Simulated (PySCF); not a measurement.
## OF₂ (charge +1): geometry relaxation

- system: OF₂ (oxygen difluoride), charge +1, multiplicity 2
- method: B3LYP/6-31G*, UKS (PySCF 2.14.0)

The atoms were displaced at random from an optimised geometry. The geometry is that of the parent species in another charge or spin state. Figures and captions count atoms from 1; the log counts them from 0 in places.

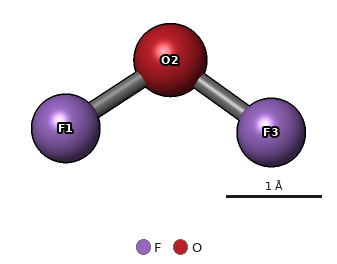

*The starting structure (ball-and-stick view, seen at a tilt; atoms are numbered from 1 in the order of the input).*

Bond lengths as drawn: F–O 1.32 to 1.35 Å.

## Results in brief

- outcome: converged
- total energy: −274.176576 hartree
- basis functions: 42
- ⟨S²⟩: 0.753
- zero-point energy: 0.006077 hartree
- wavenumbers, lowest and highest: 552 and 1114 cm⁻¹
- hardware: 1 thread of Arm Neoverse V2, 24 GiB of memory available, shared host
- wall time: 59 s
- peak memory: 0.8 GiB

## Notes

Also noted for this run: dipole of an ion depends on the origin.

## Input file (job.py)
```python
from pyscf import gto, dft, symm
from pyscf.hessian import thermo
from pyscf.geomopt.geometric_solver import kernel as optimise

mol = gto.M(
    atom='F 0.953912 -0.308905 0.512658; O 0.002828 0.526708 0.042183; F -0.944464 -0.204533 -0.523579',
    basis='6-31g*',
    verbose=3,
    max_memory=1860,
    charge=1,
    spin=1,
)

mf = dft.UKS(mol, xc='b3lyp')
mf.conv_tol = 1e-10
mf.grids.level = 4
mf = mf.newton()
converged, mol_eq = optimise(mf, maxsteps=80)
print('converged:', converged)
print(mol_eq.tostring())

mf.reset(mol_eq)
mol = mol_eq
mf.kernel()
e_tot = mf.e_tot
print('E(%s) = %.9f' % ('B3LYP', e_tot))
hess = mf.Hessian().kernel()
modes = thermo.harmonic_analysis(mol, hess)
thermo.dump_normal_mode(mol, modes)
symm.geom.TOLERANCE = 1e-3  # for the symmetry number
th = thermo.thermo(mf, modes['freq_au'], 298.15, 101325)
thermo.dump_thermo(mol, th)
```

Run as:
```bash
OMP_NUM_THREADS=1 python job.py
```

## Log
```
#|     Arguments passed to driver run_optimizer():      |#
customengine              <pyscf.geomopt.geometric_solver.PySCFEngine object>
maxiter                   80
----------------------------------------------------------
Custom engine selected.
Bonds will be generated from interatomic distances less than 1.20 times sum of covalent radii
9 internal coordinates being used (instead of 9 Cartesians)
Internal coordinate system (atoms numbered from 1):
Distance 1-2
Distance 2-3
Angle 1-2-3
Translation-X 1-3
Translation-Y 1-3
Translation-Z 1-3
Rotation-A 1-3
Rotation-B 1-3
Rotation-C 1-3
<class 'geometric.internal.Distance'> : 2
<class 'geometric.internal.Angle'> : 1
<class 'geometric.internal.TranslationX'> : 1
<class 'geometric.internal.TranslationY'> : 1
<class 'geometric.internal.TranslationZ'> : 1
<class 'geometric.internal.RotationA'> : 1
<class 'geometric.internal.RotationB'> : 1
<class 'geometric.internal.RotationC'> : 1
> ===== Optimization Info: ====
> Job type: Energy minimization
> Maximum number of optimization cycles: 80
> Initial / maximum trust radius (Angstrom): 0.100 / 0.300
> Convergence Criteria:
> Will converge when all 5 criteria are reached:
>  |Delta-E| < 1.00e-06
>  RMS-Grad  < 3.00e-04
>  Max-Grad  < 4.50e-04
>  RMS-Disp  < 1.20e-03
>  Max-Disp  < 1.80e-03
> === End Optimization Info ===

Geometry optimization cycle 1
Cartesian coordinates (Angstrom)
 Atom        New coordinates             dX        dY        dZ
   F   0.953912  -0.308905   0.512658   -0.000000  0.000000  0.000000
   O   0.002828   0.526708   0.042183    0.000000  0.000000  0.000000
   F  -0.944464  -0.204533  -0.523579    0.000000  0.000000  0.000000

WARN: Mole.unit (angstrom) is changed to Bohr

WARN: HOMO -0.297214798022411 >= LUMO -0.29721479802241

converged SCF energy = -274.176269227985  <S^2> = 0.75287932  2S+1 = 2.0028773
--------------- SecondOrderUKS_Scanner gradients ---------------
         x                y                z
0 F     0.0105246256    -0.0075794532     0.0053119638
1 O    -0.0094167330     0.0067564996    -0.0047522881
2 F    -0.0011094265     0.0008253900    -0.0005596774
----------------------------------------------
cycle 1: E = -274.176269228  dE = -274.176  norm(grad) = 0.0188565
Step    0 : Gradient = 1.089e-02/1.402e-02 (rms/max) Energy = -274.1762692280
Hessian Eigenvalues: 5.00000e-02 5.00000e-02 5.00000e-02 ... 2.50000e-01 5.48911e-01 6.10206e-01

Geometry optimization cycle 2
Cartesian coordinates (Angstrom)
 Atom        New coordinates             dX        dY        dZ
   F   0.942317  -0.307668   0.506309   -0.011595  0.001237 -0.006349
   O   0.006782   0.528687   0.044471    0.003954  0.001979  0.002288
   F  -0.936775  -0.207826  -0.519518    0.007689 -0.003293  0.004061
converged SCF energy = -274.17651344019  <S^2> = 0.75282537  2S+1 = 2.0028234
--------------- SecondOrderUKS_Scanner gradients ---------------
         x                y                z
0 F     0.0027578531    -0.0038381329     0.0012782913
1 O    -0.0051773466     0.0033099021    -0.0026376851
2 F     0.0024178133     0.0005324310     0.0013589845
----------------------------------------------
cycle 2: E = -274.17651344  dE = -0.000244212  norm(grad) = 0.00875585
Step    1 : Displace = 9.790e-03/1.331e-02 (rms/max) Trust = 1.000e-01 (=) Grad = 5.055e-03/6.687e-03 (rms/max) E (change) = -274.1765134402 (-2.442e-04) Quality = 1.214
Hessian Eigenvalues: 4.99995e-02 5.00000e-02 5.00000e-02 ... 2.74577e-01 3.63741e-01 6.69938e-01

Geometry optimization cycle 3
Cartesian coordinates (Angstrom)
 Atom        New coordinates             dX        dY        dZ
   F   0.941807  -0.303630   0.506193   -0.000509  0.004039 -0.000116
   O   0.010395   0.523492   0.046127    0.003613 -0.005195  0.001656
   F  -0.939799  -0.206857  -0.521042   -0.003024  0.000969 -0.001524
converged SCF energy = -274.176569876563  <S^2> = 0.75280457  2S+1 = 2.0028026
--------------- SecondOrderUKS_Scanner gradients ---------------
         x                y                z
0 F    -0.0003861467     0.0007702246    -0.0001619965
1 O    -0.0008014943    -0.0021038209    -0.0005708127
2 F     0.0011858205     0.0013369688     0.0007327791
----------------------------------------------
cycle 3: E = -274.176569877  dE = -5.64364e-05  norm(grad) = 0.00314539
Step    2 : Displace = 4.890e-03/6.497e-03 (rms/max) Trust = 1.414e-01 (+) Grad = 1.816e-03/2.323e-03 (rms/max) E (change) = -274.1765698766 (-5.644e-05) Quality = 0.902
Hessian Eigenvalues: 4.99978e-02 5.00000e-02 5.00000e-02 ... 2.99864e-01 3.73382e-01 6.61396e-01

Geometry optimization cycle 4
Cartesian coordinates (Angstrom)
 Atom        New coordinates             dX        dY        dZ
   F   0.941625  -0.304113   0.506009   -0.000183 -0.000483 -0.000184
   O   0.010703   0.524768   0.046369    0.000308  0.001276  0.000242
   F  -0.939870  -0.207752  -0.521098   -0.000071 -0.000895 -0.000056
converged SCF energy = -274.176575510118  <S^2> = 0.75281062  2S+1 = 2.0028087
--------------- SecondOrderUKS_Scanner gradients ---------------
         x                y                z
0 F    -0.0001237854     0.0001192135    -0.0000583684
1 O    -0.0003976358    -0.0005313863    -0.0002512966
2 F     0.0005196273     0.0004158185     0.0003095661
----------------------------------------------
cycle 4: E = -274.17657551  dE = -5.63355e-06  norm(grad) = 0.00103698
Step    3 : Displace = 9.781e-04/1.372e-03 (rms/max) Trust = 2.000e-01 (+) Grad = 5.987e-04/7.340e-04 (rms/max) E (change) = -274.1765755101 (-5.634e-06) Quality = 1.278
Hessian Eigenvalues: 4.99786e-02 5.00000e-02 5.00000e-02 ... 2.87864e-01 3.79478e-01 4.87554e-01

Geometry optimization cycle 5
Cartesian coordinates (Angstrom)
 Atom        New coordinates             dX        dY        dZ
   F   0.941828  -0.304102   0.506037    0.000203  0.000011  0.000028
   O   0.010981   0.525005   0.046527    0.000278  0.000237  0.000158
   F  -0.940267  -0.208169  -0.521280   -0.000398 -0.000417 -0.000181
converged SCF energy = -274.176576222631  <S^2> = 0.75281361  2S+1 = 2.0028116
--------------- SecondOrderUKS_Scanner gradients ---------------
         x                y                z
0 F     0.0000040186    -0.0000169864     0.0000034506
1 O    -0.0000320728     0.0000071680    -0.0000171023
2 F     0.0000262646     0.0000134964     0.0000135439
----------------------------------------------
cycle 5: E = -274.176576223  dE = -7.12513e-07  norm(grad) = 5.23885e-05
```

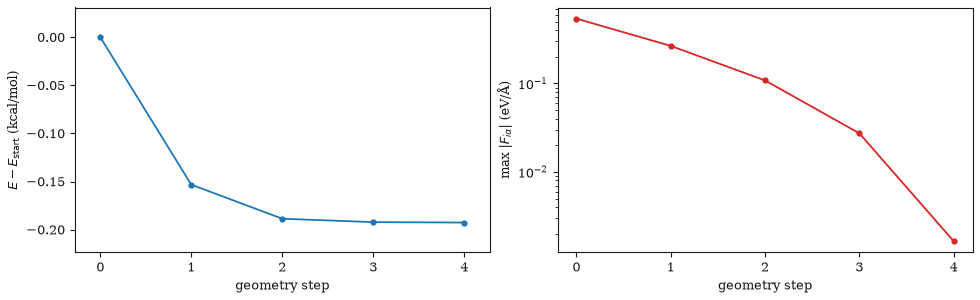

*Progress of the relaxation, step by step (steps are counted from 0).*

The atom that moves furthest after the best rigid fit is F1 (0.015 Å). Largest moves by element: F 0.015 Å, O 0.009 Å. Among the contacts that change: F1–O2 1.351 → 1.329 Å, O2–F3 1.324 → 1.328 Å. After 4 geometry steps the energy has fallen by 0.19 kcal/mol. The largest force component goes from 0.54 to 0.0016 eV/Å. (Atoms are counted from 1 in the order of the input.)

```
Step    4 : Displace = 4.164e-04/5.440e-04 (rms/max) Trust = 2.828e-01 (+) Grad = 3.025e-05/3.705e-05 (rms/max) E (change) = -274.1765762226 (-7.125e-07) Quality = 1.022
Hessian Eigenvalues: 4.99786e-02 5.00000e-02 5.00000e-02 ... 2.87864e-01 3.79478e-01 4.87554e-01
Converged! =D

converged: True
F           0.94182805       -0.30410185        0.50603685
O           0.01098090        0.52500487        0.04652744
F          -0.94026717       -0.20816870       -0.52127988

WARN: HOMO -0.295495833732979 >= LUMO -0.29549583373298

converged SCF energy = -274.176576222625  <S^2> = 0.75281379  2S+1 = 2.0028118
E(B3LYP) = -274.176576223
Mode                                 0                   1                   2
Irrep
Freq [cm^-1]                      551.9819           1000.9873           1114.4263
Reduced mass [au]                  18.4302             17.0550             17.2541
Force const [Dyne/A]                3.3085             10.0684             12.6254
Char temp [K]                     794.1791           1440.1978           1603.4113
Normal mode                   x     y     z       x     y     z       x     y     z
       0   F                 0.13  0.04  0.07    0.07 -0.06  0.04   -0.07  0.08 -0.03
       1   O                -0.00 -0.10 -0.01   -0.17  0.01 -0.09   -0.00 -0.18 -0.01
       2   F                -0.12  0.05 -0.07    0.07  0.06  0.04    0.07  0.07  0.04
temperature 298.1500 [K]
pressure 101325.00 [Pa]
Rotational constants [GHz] 73.20214 11.54847 9.97483
Symmetry number 2
Zero-point energy (ZPE) 0.00608 [Eh]   15954.568 [J/mol]
                           tot       elec      trans        rot        vib
Entropy [J/mol/K]       249.971      5.763    158.494     82.818      2.895
Cv [J/mol/K]             32.388      0.000     12.472     12.472      7.445
Cp [J/mol/K]             40.703      0.000     20.786     12.472      7.445
Internal energy [J/mol]                      3718.434   3718.434  16607.426
Internal energy [Eh]   -274.16742  -274.17658
Enthalpy [J/mol]                             6197.391   3718.434  16607.426
Enthalpy [Eh]          -274.16647
Gibbs free energy [J/mol]                  -41057.663 -20973.851  15744.151
Gibbs free energy [Eh] -274.19486
```

## Trajectory as extended XYZ (Å, eV, eV/Å), 5 frames, from step=0 to step=4
```
3
Properties=species:S:1:pos:R:3:forces:R:3 step=0 energy=-7460.71636
F     0.9539   -0.3089    0.5127   -0.5412   0.3898  -0.2732
O     0.0028    0.5267    0.0422    0.4842  -0.3474   0.2444
F    -0.9445   -0.2045   -0.5236    0.0570  -0.0424   0.0288
3
Properties=species:S:1:pos:R:3:forces:R:3 step=1 energy=-7460.72301
F     0.9423   -0.3077    0.5063   -0.1418   0.1974  -0.0657
O     0.0068    0.5287    0.0445    0.2662  -0.1702   0.1356
F    -0.9368   -0.2078   -0.5195   -0.1243  -0.0274  -0.0699
3
Properties=species:S:1:pos:R:3:forces:R:3 step=2 energy=-7460.72454
F     0.9418   -0.3036    0.5062    0.0199  -0.0396   0.0083
O     0.0104    0.5235    0.0461    0.0412   0.1082   0.0294
F    -0.9398   -0.2069   -0.5210   -0.0610  -0.0688  -0.0377
3
Properties=species:S:1:pos:R:3:forces:R:3 step=3 energy=-7460.72470
F     0.9416   -0.3041    0.5060    0.0064  -0.0061   0.0030
O     0.0107    0.5248    0.0464    0.0204   0.0273   0.0129
F    -0.9399   -0.2078   -0.5211   -0.0267  -0.0214  -0.0159
3
Properties=species:S:1:pos:R:3:forces:R:3 step=4 energy=-7460.72472
F     0.9418   -0.3041    0.5060   -0.0002   0.0009  -0.0002
O     0.0110    0.5250    0.0465    0.0016  -0.0004   0.0009
F    -0.9403   -0.2082   -0.5213   -0.0014  -0.0007  -0.0007
```

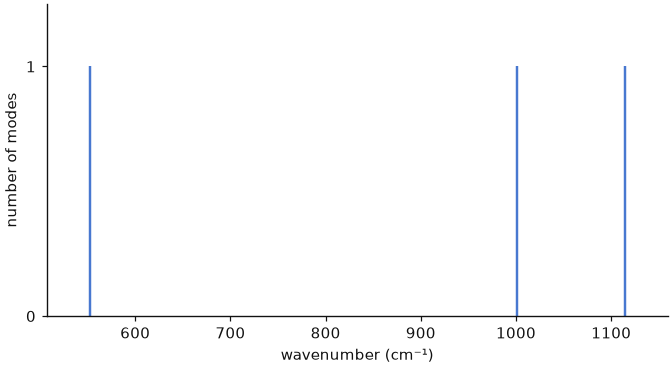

*Harmonic vibrational wavenumbers from the force constants; neighbouring modes closer than 3 cm⁻¹ are counted in one stick.*

3 modes from 552 to 1114 cm⁻¹, none imaginary.
